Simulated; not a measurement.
# C$_{9}$O: a changed input and its effect

System: C$_{9}$O (slab, 10 atoms in the cell).
Method of the first run: DFT PBE+D3(BJ), scalar-relativistic, plane waves, PAW, PAW set soft_1, no spin polarisation.

Text and figures count atoms from 1; the logs count them from 0 in places.

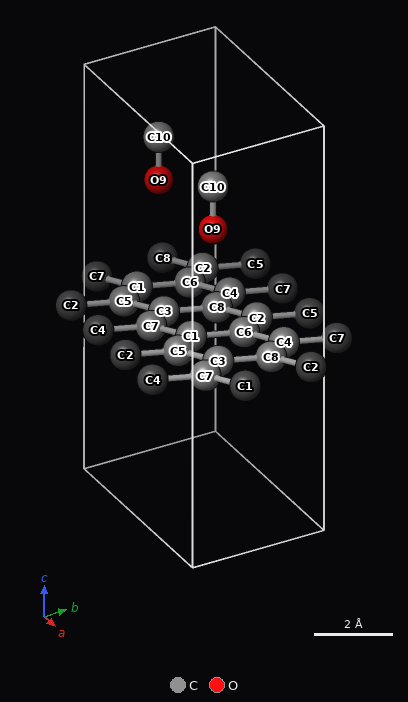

The structure as given in the input (ball-and-stick view of the 2 × 1 repeat of the cell, with the vacuum cut short, seen slightly off an axis; neighbours outside the cell are drawn fainter; atoms are numbered from 1 in the order of the input). Near neighbours in the crystal (not all of them lie inside the picture): C has 3 C at 1.42 Å; O has 1 C at 1.15 Å; C has 1 O at 1.15 Å.

### Input, the first run
```yaml
crystal:
  lattice:
    - [4.9314011571, 0.0, 0.0]
    - [-2.4657005786, 4.2707186783, 0.0]
    - [0.0, 0.0, 18.75]
  atoms:
    - { symbol: C, position: [0.1666666667, 0.3333333333, 0.2133333333] }
    - { symbol: C, position: [0.1666666667, 0.8333333333, 0.2133333333] }
    - { symbol: C, position: [0.6666666667, 0.3333333333, 0.2133333333] }
    - { symbol: C, position: [0.6666666667, 0.8333333333, 0.2133333333] }
    - { symbol: C, position: [0.3333333333, 0.1666666667, 0.2133333333] }
    - { symbol: C, position: [0.3333333333, 0.6666666667, 0.2133333333] }
    - { symbol: C, position: [0.8333333333, 0.1666666667, 0.2133333333] }
    - { symbol: C, position: [0.8333333333, 0.6666666667, 0.2133333333] }
    - { symbol: O, position: [0.1666666667, 0.5, 0.3573333333] }
    - { symbol: C, position: [0.1666666667, 0.5, 0.4186666667] }
basis:
  ecutwfc: 420
kpoints:
  mp_grid: { grid: [6, 6, 1] }
hamiltonian:
  xc: pbe
  pseudopotentials: { kind: paw, paw: { folder: soft_1 } }
  dispersion: d3bj
scf:
  occupations: { method: gaussian, width: 0.1 }
output:
  forces: true
  eigenvalues: true
efield:
  axis: 3
  dipole_correction: true
  ramp_width: 0.04
```

Command:
```bash
dft run input.yaml --threads 1 --pin off --max-ram 3072MiB --backend cpu --events-out ev --progress --plain --runs-dir out
```

Hardware: 1 thread of Intel Xeon (Sapphire Rapids), 32 GiB of memory available, shared host.

### Output, shortened to warnings, some set-up lines, iterations and results (the first run)
```
Basis set: ecut = 420 eV, 7797 PW (Γ), exchange–correlation on 72×72×256 points (8 copies of the dense FFT grid, shifted against one another)
Symmetry: 2 space group operations
k-points: 13 of 36 (time reversal used)
[...]
SCF iter   1: F=—  HF=-2830.222574 eV  |F-HF|=—  |Δ(HF+E_count)|=         —  Δρ=6.19e-2  dr2=1.30e1  ethr=3.10e-3  p=0.000 e·Å  D=5.76e-7 V/Å  ΔV_dip=-0.00 eV  …
SCF iter   2: F=—  HF=-2827.360704 eV  |F-HF|=—  |Δ(HF+E_count)|=    2.86e0  Δρ=5.89e-2  dr2=1.32e1  ethr=3.10e-3  p=0.155 e·Å  D=7.11e-2 V/Å  ΔV_dip=-1.33 eV  …
SCF iter   3: F=—  HF=-2828.238580 eV  |F-HF|=—  |Δ(HF+E_count)|=   8.78e-1  Δρ=5.79e-2  dr2=1.33e1  ethr=3.10e-3  p=-0.333 e·Å  D=-1.53e-1 V/Å  ΔV_dip=2.86 eV  …
SCF iter   4: F=—  HF=-2825.666592 eV  |F-HF|=—  |Δ(HF+E_count)|=    2.57e0  Δρ=2.88e-2  dr2=3.54e0  ethr=3.10e-3  p=-0.196 e·Å  D=-8.97e-2 V/Å  ΔV_dip=1.68 eV  …
SCF iter   5: F=—  HF=-2824.884107 eV  |F-HF|=—  |Δ(HF+E_count)|=   7.82e-1  Δρ=5.21e-3  dr2=1.03e-1  ethr=3.10e-3  p=-0.046 e·Å  D=-2.10e-2 V/Å  ΔV_dip=0.39 eV  …
SCF iter   6: F=—  HF=-2824.862660 eV  |F-HF|=—  |Δ(HF+E_count)|=   2.14e-2  Δρ=2.72e-4  dr2=1.91e-4  ethr=2.46e-4  p=-0.028 e·Å  D=-1.30e-2 V/Å  ΔV_dip=0.24 eV  …
SCF iter   7: F=—  HF=-2824.862691 eV  |F-HF|=—  |Δ(HF+E_count)|=   3.10e-5  Δρ=1.15e-4  dr2=7.89e-5  ethr=4.56e-7  p=-0.027 e·Å  D=-1.25e-2 V/Å  ΔV_dip=0.23 eV  …
SCF iter   8: F=—  HF=-2824.862650 eV  |F-HF|=—  |Δ(HF+E_count)|=   4.10e-5  Δρ=2.34e-5  dr2=1.75e-6  ethr=1.88e-7  p=-0.029 e·Å  D=-1.32e-2 V/Å  ΔV_dip=0.25 eV  …
SCF iter   9: F=-2824.862650 eV  HF=-2824.862650 eV  |F-HF|=9.04e-8  |Δ(HF+E_count)|=   6.26e-8  Δρ=3.35e-6  dr2=2.90e-8  ethr=2.38e-10  p=-0.029 e·Å  D=-1.33e-2 V/Å  …
SCF 1 converged in 9 iterations: F = -2824.862650 eV  dr2 = 2.90e-8
SCF converged after 9 iterations
Free energy (F): -2824.862650 eV
Harris-Foulkes:  -2824.862650 eV  (|F-HF|=9.04e-8)
Internal energy: -2824.856430 eV  (E = F + TS)
E sigma→0 (E₀):  -2824.859540 eV
Entropy (-TS):   -0.006220 eV (-0.622 meV/atom)
Fermi energy:    -1.773995 eV
Dipole field:    D = -0.013299 V/Å  (p = -0.029022 e·Å, saw-weighted, corrected)
Work function:   Φ+ = 4.5188 eV   Φ− = 4.2695 eV
Levels:          The Fermi level and band energies are counted from a zero that moves with the ramp; work functions are not
--- Per-component energies (eV) ---
  E_band       = -476.909645
  E_kinetic    = 951.430469
  E_local      = -15549.234749  (includes V_loc(G=0)·N_el)
  E_nonlocal   = 266.469741
  E_hartree    = 7286.547296
  E_xc         = -489.320571
  E_vxc        = -604.930523  (∫ρ·V_xc dr)
  E_paw        = -1062.832457  (= ΣΔE_a)
  E_vpaw       = -113.076049  (= ΣTr[D̂ρ^β])
  E_aug_tail   = 0.000899  (compensation charges beyond the density's cutoff)
  E_efield     = 0.000193  (sawtooth field / dipole correction)
  E_vefield    = -0.654587  (∫n·V_field dr)
  E_ewald      = 5772.945031
  E_disp       = -0.862281  (pairwise vdW)
  E_smearing   = -0.006220  (= −TS)
  E_closure    = -0.000000  (closes the sum)
  Σ components = -2824.862650   (vs F -2824.862650, Δ=0.00e0)
--- Forces (eV/Å), atoms counted from 1 ---
  atom   1  C      0.01768729    -0.02303889    -0.20441804
  atom   2  C      0.03448659    -0.03533489    -0.02726709
  atom   3  C      0.01450563    -0.01720108     0.02564781
  atom   4  C     -0.04025303    -0.03341340     0.00043005
  atom   5  C     -0.04025303     0.03341340     0.00043005
  atom   6  C      0.01768729     0.02303889    -0.20441804
  atom   7  C      0.03448659     0.03533489    -0.02726709
  atom   8  C      0.01450563     0.01720108     0.02564781
  atom   9  O     -0.06569862    -0.00000000     1.91700927
  atom  10  C      0.01297541     0.00000000    -1.50577061
  max |Σ_I F_I| component: 1.30e-4 eV/Å
```

For the second run the input was changed thus:
```diff
-    - { symbol: O, position: [0.1666666667, 0.5, 0.3573333333] }
-    - { symbol: C, position: [0.1666666667, 0.5, 0.4186666667] }
+    - { symbol: O, position: [0.1666666667, 0.3333333333, 0.3573333333] }
+    - { symbol: C, position: [0.1666666667, 0.3333333333, 0.4186666667] }
```

Predict how the results change.

With the same functional and potentials, the second run lies 1.8 meV per atom higher. The largest force goes from 1.918 to 1.978 eV/Å. The work function goes from 4.52 to 4.49 eV. The number of SCF iterations is the same. The irreducible k-points go from 13 to 7. On the same kind of shared host the second run took about 0.54 times as long.

### Output, shortened to warnings, some set-up lines, iterations and results (the second run)
```
Basis set: ecut = 420 eV, 7797 PW (Γ), exchange–correlation on 72×72×256 points (8 copies of the dense FFT grid, shifted against one another)
Symmetry: 6 space group operations
k-points: 7 of 36 (time reversal used)
[...]
SCF iter   1: F=—  HF=-2830.210815 eV  |F-HF|=—  |Δ(HF+E_count)|=         —  Δρ=6.19e-2  dr2=1.30e1  ethr=3.10e-3  p=0.000 e·Å  D=5.76e-7 V/Å  ΔV_dip=-0.00 eV  …
SCF iter   2: F=—  HF=-2827.338280 eV  |F-HF|=—  |Δ(HF+E_count)|=    2.87e0  Δρ=5.88e-2  dr2=1.32e1  ethr=3.10e-3  p=0.162 e·Å  D=7.42e-2 V/Å  ΔV_dip=-1.39 eV  …
SCF iter   3: F=—  HF=-2828.284643 eV  |F-HF|=—  |Δ(HF+E_count)|=   9.46e-1  Δρ=5.81e-2  dr2=1.35e1  ethr=3.10e-3  p=-0.343 e·Å  D=-1.57e-1 V/Å  ΔV_dip=2.95 eV  …
SCF iter   4: F=—  HF=-2825.665549 eV  |F-HF|=—  |Δ(HF+E_count)|=    2.62e0  Δρ=2.90e-2  dr2=3.60e0  ethr=3.10e-3  p=-0.198 e·Å  D=-9.09e-2 V/Å  ΔV_dip=1.70 eV  …
SCF iter   5: F=—  HF=-2824.866216 eV  |F-HF|=—  |Δ(HF+E_count)|=   7.99e-1  Δρ=5.19e-3  dr2=1.03e-1  ethr=3.10e-3  p=-0.043 e·Å  D=-1.97e-2 V/Å  ΔV_dip=0.37 eV  …
SCF iter   6: F=—  HF=-2824.844822 eV  |F-HF|=—  |Δ(HF+E_count)|=   2.14e-2  Δρ=2.70e-4  dr2=1.83e-4  ethr=2.45e-4  p=-0.025 e·Å  D=-1.14e-2 V/Å  ΔV_dip=0.21 eV  …
SCF iter   7: F=—  HF=-2824.844856 eV  |F-HF|=—  |Δ(HF+E_count)|=   3.41e-5  Δρ=1.15e-4  dr2=7.85e-5  ethr=4.37e-7  p=-0.024 e·Å  D=-1.08e-2 V/Å  ΔV_dip=0.20 eV  …
SCF iter   8: F=—  HF=-2824.844762 eV  |F-HF|=—  |Δ(HF+E_count)|=   9.34e-5  Δρ=2.03e-5  dr2=1.21e-6  ethr=1.87e-7  p=-0.025 e·Å  D=-1.16e-2 V/Å  ΔV_dip=0.22 eV  …
SCF iter   9: F=-2824.844763 eV  HF=-2824.844763 eV  |F-HF|=7.55e-8  |Δ(HF+E_count)|=   3.03e-7  Δρ=3.29e-6  dr2=3.51e-8  ethr=2.38e-10  p=-0.025 e·Å  D=-1.17e-2 V/Å  …
SCF 1 converged in 9 iterations: F = -2824.844763 eV  dr2 = 3.51e-8
SCF converged after 9 iterations
Free energy (F): -2824.844763 eV
Harris-Foulkes:  -2824.844763 eV  (|F-HF|=7.55e-8)
Internal energy: -2824.838556 eV  (E = F + TS)
E sigma→0 (E₀):  -2824.841659 eV
Entropy (-TS):   -0.006207 eV (-0.621 meV/atom)
Fermi energy:    -1.756679 eV
Dipole field:    D = -0.011636 V/Å  (p = -0.025393 e·Å, saw-weighted, corrected)
Work function:   Φ+ = 4.4863 eV   Φ− = 4.2682 eV
Levels:          The Fermi level and band energies are counted from a zero that moves with the ramp; work functions are not
--- Per-component energies (eV) ---
  E_band       = -476.620209
  E_kinetic    = 951.495718
  E_local      = -15549.777310  (includes V_loc(G=0)·N_el)
  E_nonlocal   = 266.475634
  E_hartree    = 7286.901998
  E_xc         = -489.336925
  E_vxc        = -604.952354  (∫ρ·V_xc dr)
  E_paw        = -1062.835570  (= ΣΔE_a)
  E_vpaw       = -113.080087  (= ΣTr[D̂ρ^β])
  E_aug_tail   = 0.000897  (compensation charges beyond the density's cutoff)
  E_efield     = 0.000148  (sawtooth field / dipole correction)
  E_vefield    = -0.572782  (∫n·V_field dr)
  E_ewald      = 5773.099059
  E_disp       = -0.862204  (pairwise vdW)
  E_smearing   = -0.006207  (= −TS)
  E_closure    = 0.000000  (closes the sum)
  Σ components = -2824.844763   (vs F -2824.844763, Δ=0.00e0)
--- Forces (eV/Å), atoms counted from 1 ---
  atom   1  C     -0.00000000     0.00000000    -0.34242747
  atom   2  C      0.01356266     0.00783041     0.01760854
  atom   3  C      0.00000000    -0.01566081     0.01760854
  atom   4  C     -0.01356266     0.00783041     0.01760854
  atom   5  C     -0.03886800     0.02244045    -0.07497338
  atom   6  C      0.00000000    -0.04488090    -0.07497338
  atom   7  C      0.03886800     0.02244045    -0.07497338
  atom   8  C      0.00000000     0.00000000     0.03978704
  atom   9  O      0.00000000    -0.00000000     1.97821073
  atom  10  C     -0.00000000     0.00000000    -1.50342102
  max |Σ_I F_I| component: 5.48e-5 eV/Å
```

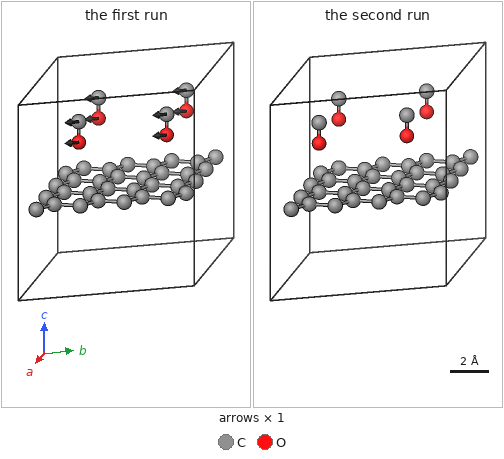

The two input geometries at one scale (ball-and-stick view of the 2 × 2 repeat of the cell, with the vacuum cut short, seen slightly off an axis). The black arrows on the first give the shifts of the atoms relative to the cell, at true length. The largest moves, 0.82 Å, are those of O and C atoms. By element the largest moves are C 0.82 Å, O 0.82 Å. The cell doesn't change.

### The two runs side by side

| quantity | the first run | the second run |
| --- | --- | --- |
| outcome | converged | converged |
| free energy per atom (eV) | −282.4863 | −282.4845 |
| energy per atom, smearing taken to zero (eV) | −282.4860 | −282.4842 |
| work function (eV) | 4.52 | 4.49 |
| largest force (eV/Å) | 1.918 | 1.978 |
| SCF iterations | 9 | 9 |
| irreducible k-points | 13 | 7 |
| plane waves at Γ | 7797 | 7797 |
| wall time (shared host) | 9.8 s | 5.3 s |
